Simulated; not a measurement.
# IrRu3: properties of a relaxed candidate, part 2 of 3

Aim: for this structure of IrRu3, compute bands, density of states and charges, tighten the relaxation, test it by its phonons and see how the gap depends on the functional.

DFT PBE, scalar-relativistic, plane waves, PAW. Earlier steps stand in the parts before.

## 6. Phonons at the zone centre

File input.yaml:

```yaml
crystal:
  lattice:
    - [2.7060393311, -3.8281701802, 0.0]
    - [2.7060393311, 3.8281701802, 0.0]
    - [0.0, 0.0, 2.7042178879]
  atoms:
    - { symbol: Ru, position: [0.0, 0.5, 0.0] }
    - { symbol: Ru, position: [0.5, 0.5, 0.5] }
    - { symbol: Ru, position: [0.5, 0.0, 0.0] }
    - { symbol: Ir, position: [0.0, 0.0, 0.5] }
basis:
  ecutwfc: 420
kpoints:
  mp_grid: { grid: [10, 10, 16] }
hamiltonian:
  xc: pbe
scf:
  occupations: { method: fermi_dirac, width: 0.15 }
output:
  eigenvalues: true
phonons:
  method: dfpt
  eigenvectors: true
```

Started as:

```console
dft run input.yaml --threads 1 --pin off --max-ram 2560MiB --backend cpu --events-out ev --progress --plain --runs-dir out
```

Output:

```text
Warning: RAYON_NUM_THREADS=1 ignored (pool sized by the plan → 1); use --threads N
band count auto-derived: 40 (N_el = 65.0; filled up to band 33; 39 by the electrons, moments and atoms)
zone centre: on kpoints.mp_grid the ground state, and the responses unless they are solved on pairs of k-points, stand on 468 of the mesh's 1600 k-points, reduced under 4 symmetry operations, with k and −k counted as one. Each operation leaves every solved displacement unchanged or reverses it
Engine: dft, x86_64-unknown-linux-gnu
Pseudopotentials: kind: paw
Pseudopotential: Ru, paw, valence charge 16, recommended cutoff 420 eV (normal), Ru.paw
Pseudopotential: Ir, paw, valence charge 17, recommended cutoff 420 eV (normal), Ir.paw
Functional definition: PBE
  parameter kappa = 0.804
  parameter beta = 0.06672455060314922
  exchange = pbe_x(kappa = kappa, mu = beta*pi^2/3)
  correlation = pbe_c(beta = beta)
Crystal: 4 atoms, lattice volume = 56.027 Å³
Basis set: ecut = 420 eV, 1081 PW (Γ), exchange–correlation on 64×64×40 points (8 copies of the dense FFT grid, shifted against one another)
Bands: 40, of which v1, the nominal top of the filled ones, is band 33 counted from 1 (32 counted from 0)
Symmetry: 8 space group operations
k-points: 468 of 1600 (irreducible under 4 space group operations)
Non-local potential: Ru, projectors of the file, l = 0: 3, l = 1: 2, l = 2: 2, l = 3: 1
Non-local potential: Ir, projectors of the file, l = 0: 3, l = 1: 2, l = 2: 2, l = 3: 1
PAW form: soft (Blöchl's): semilocal exchange-correlation on the pseudo side does not see the compensation charge
PAW one-centre angular grid: Ru, 590 points (default); XC on 64 Gauss nodes
PAW one-centre angular grid: Ir, 590 points (default); XC on 64 Gauss nodes
Initial density: superposition of atomic densities (neutral atoms: chi_scale 0, normalization atom), corrected by the library's trained network
Initial wavefunctions: pseudopotential atomic-orbital guess
Functional: x = pbe(κ = 0.804, μ = 0.2195149727645171), c = pbe(β = 0.06672455060314922)
SCF iter   1: F=—  HF=-29571.400872 eV  |F-HF|=—  |Δ(HF+E_count)|=         —  Δρ=6.20e-3  dr2=1.24e-2  ethr=1.77e-3  ⟨swp⟩=5.1  Hψ=58712  notcnv=0
preconditioner: auto → Kerker (q_TF=auto, 2.797 Å⁻¹)  [metal: Δε(μ)=0.004 eV  Ē_g=5.821 eV  σ=0.150 eV  W_gap=0.01  n_scr=22 (ndim 8)  ℏωp=28.5 eV  f_vac=0.000  D(μ)=4.14/eV (n_scr^D=48)]
SCF iter   2: F=—  HF=-29571.404457 eV  |F-HF|=—  |Δ(HF+E_count)|=   3.59e-3  Δρ=3.43e-3  dr2=3.79e-3  ethr=1.91e-5  ⟨swp⟩=2.1  Hψ=36407  notcnv=0
SCF iter   3: F=—  HF=-29571.405022 eV  |F-HF|=—  |Δ(HF+E_count)|=   5.65e-4  Δρ=3.04e-4  dr2=4.03e-5  ethr=5.83e-6  ⟨swp⟩=1.2  Hψ=18897  notcnv=0
SCF iter   4: F=—  HF=-29571.405002 eV  |F-HF|=—  |Δ(HF+E_count)|=   1.97e-5  Δρ=1.08e-4  dr2=1.04e-5  ethr=6.20e-8  ⟨swp⟩=2.0  Hψ=33368  notcnv=0
SCF iter   5: F=—  HF=-29571.405002 eV  |F-HF|=—  |Δ(HF+E_count)|=   2.88e-7  Δρ=3.14e-5  dr2=3.37e-7  ethr=1.59e-8  ⟨swp⟩=2.4  Hψ=25337  notcnv=0
SCF iter   6: F=—  HF=-29571.404999 eV  |F-HF|=—  |Δ(HF+E_count)|=   3.86e-6  Δρ=7.35e-6  dr2=2.72e-8  ethr=5.18e-10  ⟨swp⟩=2.3  Hψ=30364  notcnv=0
SCF iter   7: F=—  HF=-29571.404999 eV  |F-HF|=—  |Δ(HF+E_count)|=  2.18e-11  Δρ=1.80e-6  dr2=1.32e-9  ethr=4.19e-11  ⟨swp⟩=1.8  Hψ=23701  notcnv=0
SCF iter   8: F=—  HF=-29571.404999 eV  |F-HF|=—  |Δ(HF+E_count)|=  2.18e-11  Δρ=2.99e-7  dr2=4.18e-11  ethr=2.02e-12  ⟨swp⟩=2.2  Hψ=26720  notcnv=0
SCF iter   9: F=-29571.404999 eV  HF=-29571.404999 eV  |F-HF|=3.64e-12  |Δ(HF+E_count)|=    0.00e0  Δρ=6.13e-8  dr2=1.46e-12  ethr=1.00e-12  ⟨swp⟩=5.1  Hψ=76154  notcnv=0
SCF 1 converged in 9 iterations: F = -29571.404999 eV  dr2 = 1.46e-12
DFPT response loops at Γ: preconditioner auto → Kerker (q_TF=auto, 2.797 Å⁻¹) (partly filled bands, converged f_vac=0.000); β = 1.00, the filter's whole step (`scf.mixing.beta` (0.50) is not read by the response loops under this deck's `scf.mixing.preconditioner`; to damp them name `kerker` or `kerker_dos`, under which they read `scf.mixing.beta`, and type it under 1.00, their step now; both keys bind the ground state too); Broyden in place of MSR1
the run's response loops start from zero, take more passes and end by a threshold: the memory limit or budget leaves too little room for the subspace of the ground state's own states beside the solves, or none could be made (phonons.method)
```

It took 13 min on 1 thread of Intel Xeon 6975P-C (Granite Rapids), shared host.

It was stopped at the time limit.

## 7. The same geometry with r2SCAN

File input.yaml:

```yaml
crystal:
  lattice:
    - [2.7036353508, -3.8254547819, 0.0]
    - [2.7036353508, 3.8254547819, 0.0]
    - [0.0, 0.0, 2.7028574868]
  atoms:
    - { symbol: Ru, position: [0.0, 0.5, 0.0] }
    - { symbol: Ru, position: [0.5, 0.5, 0.5] }
    - { symbol: Ru, position: [0.5, 0.0, 0.0] }
    - { symbol: Ir, position: [0.0, 0.0, 0.5] }
basis:
  ecutwfc: 500
kpoints:
  mp_grid: { grid: [10, 10, 16] }
  band_path:
    path:
      - [[0.0, 0.0, 0.0], [-0.5, 0.5, 0.0], [-0.37487345, 0.62512655, 0.0]]
      - [[0.37487345, 0.37487345, 0.0], [0.0, 0.0, 0.0], [0.0, 0.0, 0.5], [0.37487345, 0.37487345, 0.5]]
      - [[-0.37487345, 0.62512655, 0.5], [-0.5, 0.5, 0.5], [-0.5, 0.5, 0.0]]
      - [[0.0, 0.0, 0.0], [0.0, 0.5, 0.0], [0.0, 0.5, 0.5], [0.0, 0.0, 0.5], [-0.5, 0.5, 0.5]]
    npoints: 14
hamiltonian:
  xc: r2scan
scf:
  occupations: { method: gaussian, width: 0.1 }
  n_extra_bands: 10
output:
  forces: true
  stress: true
  eigenvalues: true
  populations: true
  dos: { projected: true, de: 0.02, nscf_kmesh: { grid: [12, 12, 20] } }
  bader: true
```

Started as:

```console
dft run input.yaml --threads 1 --pin off --max-ram 2560MiB --backend cpu --events-out ev --progress --plain --runs-dir out
```

Output:

```text
Warning: RAYON_NUM_THREADS=1 ignored (pool sized by the plan → 1); use --threads N
scf.n_extra_bands = 10 over 33 filled bands (N_el = 65.0): the run solves 43 bands
[... 2 set-up lines as earlier in the session ...]
Pseudopotential: Ru, paw, valence charge 16, recommended cutoff 500 eV (meta_gga), Ru.paw
Pseudopotential: Ir, paw, valence charge 17, recommended cutoff 500 eV (meta_gga), Ir.paw
Functional definition: r2SCAN
  parameter k0 = 0.174
  parameter k1 = 0.065
  parameter a1 = 4.9479
  exchange = r2scan_x(k0 = k0, k1 = k1, a1 = a1)
  correlation = r2scan_c
Crystal: 4 atoms, lattice volume = 55.909 Å³
Basis set: ecut = 500 eV, 1369 PW (Γ), exchange–correlation on 144×144×80 points (64 copies of the dense FFT grid, shifted against one another)
Bands: 43, of which v1, the nominal top of the filled ones, is band 33 counted from 1 (32 counted from 0)
[... 2 set-up lines as earlier in the session ...]
k-points: 279 of 1600
[... 3 set-up lines as earlier in the session ...]
PAW frozen core: Ru, regenerated for the run's functional (the file was generated under x = pbe(κ = 0.804, μ = 0.2195149727645171), c = pbe(β = 0.06672455060314922))
PAW frozen core: Ir, regenerated for the run's functional (the file was generated under x = pbe(κ = 0.804, μ = 0.2195149727645171), c = pbe(β = 0.06672455060314922))
PAW one-centre angular grid: Ru, 590 points (default); XC on 160 Gauss nodes
PAW one-centre angular grid: Ir, 590 points (default); XC on 160 Gauss nodes
[... 2 set-up lines as earlier in the session ...]
Functional: x = r2scan, c = r2scan; τ floored in thin density (d = 2e-4 eV/Å³)
SCF iter   1: F=—  HF=-29620.657620 eV  |F-HF|=—  |Δ(HF+E_count)|=         —  Δρ=1.64e-2  dr2=2.12e-1  dr2_τ=8.78e-2  ethr=1.77e-3  ⟨swp⟩=5.7  Hψ=42450  notcnv=0  defer=60
preconditioner: auto → Kerker (q_TF=auto, 2.798 Å⁻¹)  [metal: Δε(μ)=0.011 eV  Ē_g=8.630 eV  σ=0.100 eV  W_gap=0.06  n_scr=22 (ndim 8)  ℏωp=28.5 eV  f_vac=0.000  D(μ)=3.33/eV (n_scr^D=30)]
SCF iter   2: F=—  HF=-29620.689296 eV  |F-HF|=—  |Δ(HF+E_count)|=   3.17e-2  Δρ=7.51e-3  dr2=4.52e-2  dr2_τ=2.14e-2  ethr=3.26e-4  ⟨swp⟩=2.0  Hψ=15801  notcnv=0  defer=1092
SCF iter   3: F=—  HF=-29620.687796 eV  |F-HF|=—  |Δ(HF+E_count)|=   1.50e-3  Δρ=3.81e-3  dr2=3.03e-3  dr2_τ=4.00e-4  ethr=6.95e-5  ⟨swp⟩=1.1  Hψ=10927  notcnv=0  defer=1092
SCF iter   4: F=—  HF=-29620.688635 eV  |F-HF|=—  |Δ(HF+E_count)|=   8.39e-4  Δρ=2.12e-3  dr2=2.62e-3  dr2_τ=2.70e-4  ethr=4.66e-6  ⟨swp⟩=2.4  Hψ=17551  notcnv=0  defer=1092
SCF iter   5: F=—  HF=-29620.688658 eV  |F-HF|=—  |Δ(HF+E_count)|=   2.33e-5  Δρ=3.32e-4  dr2=8.63e-5  dr2_τ=1.57e-5  ethr=4.03e-6  ⟨swp⟩=1.0  Hψ=10918  notcnv=0  defer=1092
SCF iter   6: F=—  HF=-29620.688674 eV  |F-HF|=—  |Δ(HF+E_count)|=   1.59e-5  Δρ=1.56e-4  dr2=2.17e-5  dr2_τ=1.65e-6  ethr=1.33e-7  ⟨swp⟩=2.3  Hψ=16764  notcnv=0  defer=1092
SCF iter   7: F=—  HF=-29620.688678 eV  |F-HF|=—  |Δ(HF+E_count)|=   4.10e-6  Δρ=4.69e-5  dr2=1.41e-6  dr2_τ=1.37e-7  ethr=3.33e-8  ⟨swp⟩=2.0  Hψ=14111  notcnv=0  defer=1092
SCF iter   8: F=-29620.688679 eV  HF=-29620.688679 eV  |F-HF|=1.22e-7  |Δ(HF+E_count)|=   5.60e-7  Δρ=1.53e-5  dr2=7.49e-8  dr2_τ=4.66e-9  ethr=1.54e-10  ⟨swp⟩=8.1  Hψ=56542  notcnv=0
SCF 1 converged in 8 iterations: F = -29620.688679 eV  dr2 = 7.49e-8
NSCF: frozen V_eff on 158 k-points
NSCF: frozen V_eff on 473 k-points
SCF converged after 8 iterations
Free energy (F): -29620.688679 eV
Harris-Foulkes:  -29620.688679 eV  (|F-HF|=1.22e-7)
Internal energy: -29620.670453 eV  (E = F + TS)
E sigma→0 (E₀):  -29620.679566 eV
Entropy (-TS):   -0.018225 eV (-4.556 meV/atom)
Fermi energy:    23.296508 eV
--- Per-component energies (eV) ---
  E_band       = -339.971061
  E_kinetic    = 2161.939455
  E_local      = -4915.370734  (includes V_loc(G=0)·N_el)
  E_nonlocal   = 1102.926494
  E_hartree    = 1645.265154
  E_xc         = -806.865672
  E_vxc        = -1132.329261  (∫ρ·V_xc dr)
  E_paw        = -19686.181204  (= ΣΔE_a)
  E_vpaw       = -924.604960  (= ΣTr[D̂ρ^β])
  E_aug_tail   = 0.000319  (compensation charges beyond the density's cutoff)
  E_vtau       = 76.942976  (kinetic-family band-sum trace: ∫τ·v_τ [+ j·A + Jᵃ·Aᵃ] dr)
  E_ewald      = -9121.134506
  E_core_change = -1.249760  (= ΣΔE_core)
  E_smearing   = -0.018225  (= −TS)
  E_closure    = -0.000000  (closes the sum)
  Σ components = -29620.688679   (vs F -29620.688679, Δ=0.00e0)
--- Forces (eV/Å), atoms counted from 1 ---
  atom   1  Ru     0.00000000     0.00000000    -0.00000000
  atom   2  Ru     0.00000000     0.00000000    -0.00000000
  atom   3  Ru    -0.00000000    -0.00000000    -0.00000000
  atom   4  Ir     0.00000000     0.00000000     0.00000000
  max |Σ_I F_I| component: 6.31e-29 eV/Å
--- Stress (GPa, compression-positive) ---
       -6.559636       0.000000      -0.000000
        0.000000      -6.577647       0.000000
       -0.000000       0.000000      -6.668335
  P = ⅓ Tr σ = -6.6019 GPa (-66.019 kbar)
--- Band table (eV; the first three rows and the last of 279) ---
  k-point 0: bands = ["-71.2919", "-51.8867", "-51.7717", "-51.7106", "-27.5690", "-27.5515", "-27.3186", "-21.5352", "-21.2847", "-21.1631", "-20.8329", "-20.8141", "-20.6843", "-20.5942", "-20.5744", "-20.5599", "14.1020", "16.3431", "16.5665", "16.7254", "17.0827", "20.0308", "20.0949", "20.1747", "20.2930", "20.4989", "20.5550", "20.6082", "22.9171", "22.9193", "23.8482", "24.0253", "24.7740", "24.8594", "24.8631", "24.9071", "24.9244", "25.4319", "25.4361", "26.5982", "32.1879", "33.6556", "36.7808"]
  k-point 1: bands = ["-71.2909", "-51.8830", "-51.7695", "-51.7098", "-27.5665", "-27.5493", "-27.3367", "-21.5253", "-21.2770", "-21.1615", "-20.8523", "-20.8135", "-20.7057", "-20.5974", "-20.5843", "-20.5810", "14.2241", "16.4574", "16.6367", "16.8170", "17.1712", "20.0095", "20.0601", "20.1191", "20.3636", "20.5240", "20.5597", "20.6209", "22.8466", "22.9195", "23.1896", "23.2451", "24.5959", "24.6762", "24.8372", "24.8860", "25.3802", "25.6545", "25.7316", "27.5442", "32.1303", "33.6064", "36.1574"]
  k-point 2: bands = ["-71.2880", "-51.8724", "-51.7633", "-51.7078", "-27.5591", "-27.5431", "-27.3881", "-21.4962", "-21.2544", "-21.1567", "-20.9071", "-20.8122", "-20.7660", "-20.6538", "-20.6065", "-20.6006", "14.5783", "16.7462", "16.8712", "17.0774", "17.4351", "19.7443", "19.7731", "20.2938", "20.3807", "20.5467", "20.7232", "20.8438", "22.2624", "22.2763", "22.6916", "22.9481", "23.4732", "24.3039", "24.7724", "24.8253", "25.2275", "26.8518", "26.9791", "28.9839", "31.9659", "33.4732", "35.0726"]
  k-point 278: bands = ["-71.2652", "-51.7715", "-51.7142", "-51.7083", "-27.7951", "-27.5089", "-27.4980", "-21.5146", "-21.4446", "-21.3226", "-21.1556", "-20.9308", "-20.8211", "-20.7482", "-20.7346", "-20.6802", "16.1988", "16.3318", "16.4581", "16.7432", "16.9200", "17.2287", "20.0949", "20.2378", "20.3330", "20.4369", "23.7918", "24.0534", "24.7207", "24.7997", "24.8664", "24.9025", "24.9040", "24.9108", "25.4200", "25.4309", "25.4314", "25.4558", "26.5769", "26.6351", "31.8908", "33.6558", "36.4182"]
--- Löwdin populations: 4 sites ---
  site symbol       q [e]
     0     Ru     15.9630
     1     Ru     15.9346
     2     Ru     15.9630
     3     Ir     16.6719
  spilling = 0.007194 (of n_electrons = 65.000000)
--- Bader charges: 4 sites ---
  site symbol  charge [e]  shift [e]
     0     Ru      0.1376     0.0001
     1     Ru      0.0772     0.0001
     2     Ru      0.1376     0.0001
     3     Ir     -0.3524     0.0004
  estimated error of the sums over rays = 3.7e-4 e
```

Wall time 1.7 min (1 thread of Intel Xeon 6975P-C (Granite Rapids), shared host); peak memory 1.2 GiB.

Site by site:

| atom | Löwdin electrons | Bader charge (e) | Bader volume (Å³) |
| --- | --- | --- | --- |
| Ru1 | 15.96 | +0.14 | 13.4 |
| Ru2 | 15.93 | +0.08 | 13.7 |
| Ru3 | 15.96 | +0.14 | 13.4 |
| Ir4 | 16.67 | -0.35 | 15.4 |

The Löwdin counts miss 0.47 of the 65 electrons, which the atomic orbitals do not span, so they are no charges.

bands.tsv at the labelled points (eV, zero at the Fermi level; the bands nearest the Fermi level):

```tsv
point	band 29	band 30	band 31	band 32	band 33	band 34	band 35	band 36
Γ	-0.38	-0.38	0.55	0.73	1.48	1.56	1.57	1.61
Y	-1.62	-1.38	-1.30	-1.05	-0.82	-0.82	-0.45	-0.36
C0	-1.76	-1.74	-1.25	-1.20	-0.98	0.00	0.04	0.48
Σ0	-1.76	-1.74	-1.25	-1.20	-0.98	0.00	0.04	0.48
Γ	-0.38	-0.38	0.55	0.73	1.48	1.56	1.57	1.61
Z	-1.69	-1.38	-0.91	-0.62	-0.60	-0.36	2.12	2.16
A0	0.13	0.40	1.18	1.25	1.51	1.52	1.80	1.82
E0	0.13	0.40	1.18	1.25	1.51	1.52	1.80	1.82
T	1.42	1.50	1.57	1.61	1.61	1.61	2.12	2.13
Y	-1.62	-1.38	-1.30	-1.05	-0.82	-0.82	-0.45	-0.36
Γ	-0.38	-0.38	0.55	0.73	1.48	1.56	1.57	1.61
S	-2.25	-2.24	-1.37	-0.93	-0.32	-0.24	-0.07	-0.06
R	-1.38	-1.07	-0.93	-0.93	1.61	1.71	1.80	1.81
Z	-1.69	-1.38	-0.91	-0.62	-0.60	-0.36	2.12	2.16
T	1.42	1.50	1.57	1.61	1.61	1.61	2.12	2.13
```

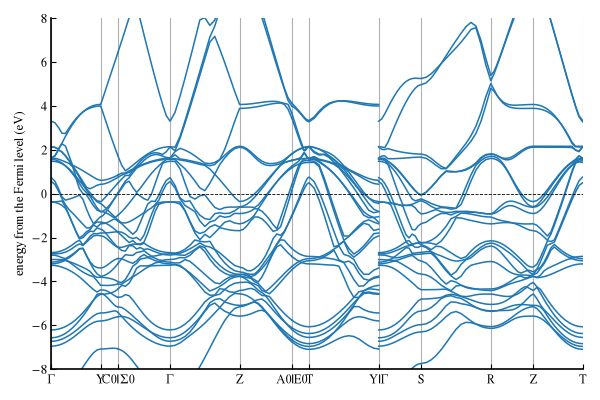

Bands along the path. Deeper bands lie below the window drawn.

Counts of states by energy window (eV from the Fermi level), total and by projection:

| from | to | total | Ru 5s | Ru 4d | Ir 5d |
| --- | --- | --- | --- | --- | --- |
| -8 | -7 | 0.55 | 0.21 | 0.07 | 0.04 |
| -7 | -6 | 2.63 | 0.39 | 1.20 | 0.75 |
| -6 | -5 | 5.59 | 0.59 | 3.17 | 1.68 |
| -5 | -4 | 4.18 | 0.14 | 2.75 | 1.17 |
| -4 | -3 | 4.64 | 0.17 | 3.10 | 1.20 |
| -3 | -2 | 6.28 | 0.27 | 4.55 | 1.25 |
| -2 | -1 | 4.42 | 0.19 | 3.13 | 0.92 |
| -1 | 0 | 4.48 | 0.14 | 3.44 | 0.75 |
| 0 | 1 | 3.91 | 0.11 | 3.00 | 0.71 |
| 1 | 2 | 5.11 | 0.13 | 3.88 | 0.99 |
| 2 | 3 | 1.11 | 0.21 | 0.58 | 0.15 |
| 3 | 4 | 0.98 | 0.28 | 0.30 | 0.10 |
| 4 | 5 | 0.96 | 0.29 | 0.20 | 0.07 |
| 5 | 6 | 0.91 | 0.25 | 0.12 | 0.05 |

Below -8 eV lie 32 or so more states.

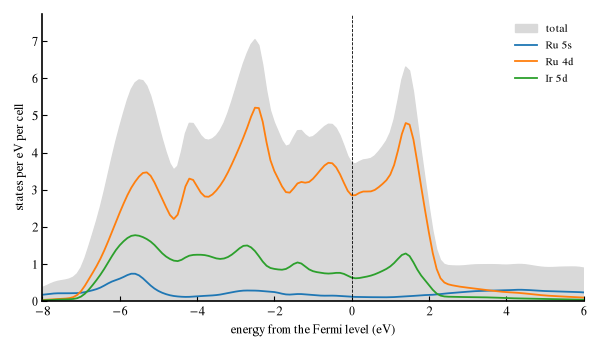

Total and projected density of states, smoothed over about 0.40 eV.

## 8. Changing settings: basis.precision f64, hubbard.sites [{species: Ru, l: d, u_eff: 1.0}], hubbard.double_counting fll, occupations.method tetrahedron, eigensolver.kind davidson, width left out

File input.yaml:

```yaml
crystal:
  lattice:
    - [2.7036353508, -3.8254547819, 0.0]
    - [2.7036353508, 3.8254547819, 0.0]
    - [0.0, 0.0, 2.7028574868]
  atoms:
    - { symbol: Ru, position: [0.0, 0.5, 0.0] }
    - { symbol: Ru, position: [0.5, 0.5, 0.5] }
    - { symbol: Ru, position: [0.5, 0.0, 0.0] }
    - { symbol: Ir, position: [0.0, 0.0, 0.5] }
basis:
  ecutwfc: 500
  precision: f64
kpoints:
  mp_grid: { grid: [10, 10, 16] }
hamiltonian:
  xc: r2scan
  hubbard: { sites: [{ species: Ru, l: d, u_eff: 1.0 }], double_counting: fll }
scf:
  occupations: { method: tetrahedron }
  eigensolver: { kind: davidson }
output:
  forces: true
  eigenvalues: true
  stress: true
```

Started as:

```console
dft run input.yaml --threads 1 --pin off --max-ram 2560MiB --backend cpu --events-out ev --progress --plain --runs-dir out
```

Output, shortened:

```text
Warning: output.forces, output.stress, relax.cell or npt_langevin: where a Kohn–Sham band that disperses or a degenerate level is filled in part under the method tetrahedron, the forces or the stress that this run publishes need not agree with its energy (scf.occupations.method in the [...]
Warning: RAYON_NUM_THREADS=1 ignored (pool sized by the plan → 1); use --threads N
[...]
E sigma→0 (E₀):  -29617.660099 eV
Entropy (-TS):   -0.000042 eV (-0.011 meV/atom)
Fermi energy:    23.159103 eV
[...]
--- Forces (eV/Å), atoms counted from 1 ---
  atom   1  Ru     0.00000000    -0.00000000    -0.00000000
  atom   2  Ru    -0.00000000     0.00000000    -0.00000000
  atom   3  Ru    -0.00000000     0.00000000    -0.00000000
  atom   4  Ir     0.00000000     0.00000000     0.00000000
[...]
--- Stress (GPa, compression-positive) ---
       -7.048007       0.000000      -0.000000
        0.000000      -7.385685       0.000000
       -0.000000       0.000000      -7.168090
  P = ⅓ Tr σ = -7.2006 GPa (-72.006 kbar)
--- Band table (eV; the first three rows and the last of 279) ---
[...]
Occupation matrices written to <dir>
```

Run time: 67 s. Hardware: 1 thread of Intel Xeon 6975P-C (Granite Rapids), shared host; peak memory 1.3 GiB.

| run | ending | energy change | pressure (GPa) | gap (eV) | force (eV/Å) | cycles | time |
| --- | --- | --- | --- | --- | --- | --- | --- |
| step 7 | converged | 0 | -6.6 | 0.00 | 0.00 | 8 | 1.7 min |
| variant | converged | +754.9 meV/atom (σ→0) (U changed: no physical gain or loss) | -7.2 | 0.00 | 0.00 | 10 | 67 s |

Changing the arithmetic precision, Hubbard U, smearing and solver moves the energy by +754.9 meV/atom (σ→0 values), and the pressure goes from -6.6 to -7.2 GPa. The U term adds an energy of its own, so the shift says nothing about which run is better.

[end of part 2 of 3]
